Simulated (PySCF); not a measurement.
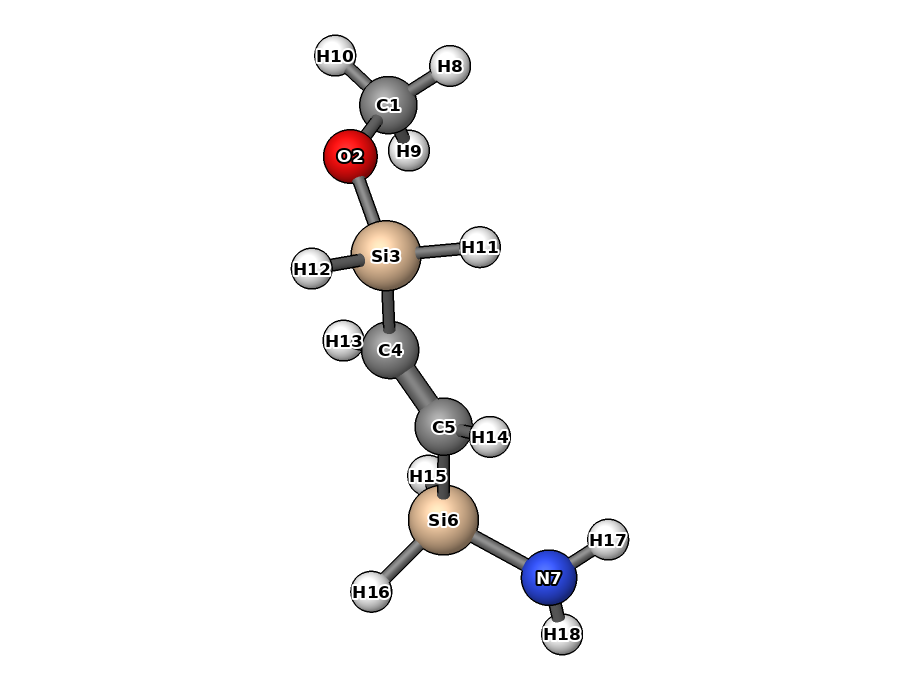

The thickness of each stick grows with its Mayer bond order. Computed geometry: GFN2-xTB optimisation. No frequency run is at hand to confirm it as a minimum. Method: PBE0/pcSseg-1 (PySCF 2.14.0).

### Which bond between heavy atoms has the highest Mayer bond order?

C4–C5, 1.92, at a length of 1.332 Å.

List the Mayer bond orders of C1–O2, O2–Si3, Si3–C4, C4–C5, C5–Si6, Si6–N7 (bonds between heavy atoms, one of each equivalent set).

| bond | Mayer order | length (Å) |
| --- | --- | --- |
| C1–O2 | 0.90 | 1.394 |
| O2–Si3 | 0.98 | 1.628 |
| Si3–C4 | 0.86 | 1.887 |
| C4–C5 | 1.92 | 1.332 |
| C5–Si6 | 0.87 | 1.881 |
| Si6–N7 | 1.03 | 1.725 |

The geometry is semi-empirical. Around Si such bond lengths and angles can be off by a tenth of an ångström or more and by several degrees, and values that hang on the shape move with them.

The PBE0/pcSseg-1 NMR shielding run behind this (18 atoms in its input) took 36 s of wall time on one thread of Intel Xeon Platinum 8259CL, with a peak memory of 0.84 GiB. The host was shared with other jobs, which can slow a run.
